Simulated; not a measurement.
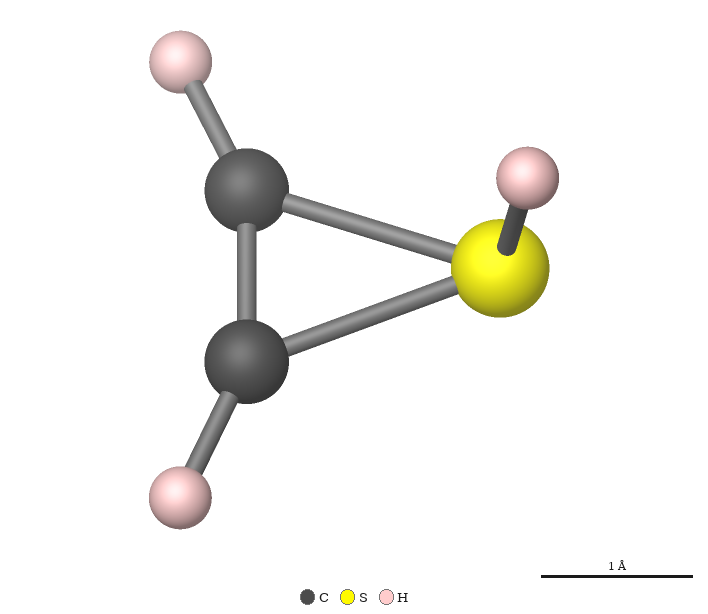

The picture comes from a calculation with the program.

Every bond is drawn as one stick, whatever its order.

State: charge +1, singlet.

Identify the structure.

Formula C₂H₃S⁺. This geometry has Cs symmetry. Coordination, clear cases only: 1 S trigonal pyramidal.

The PBE0-D4/def2-TZVP run behind this (6 atoms in its input) needed 11 s on 2 threads of Arm Neoverse V1. The host was shared, so the time is rough. The program was a development build.
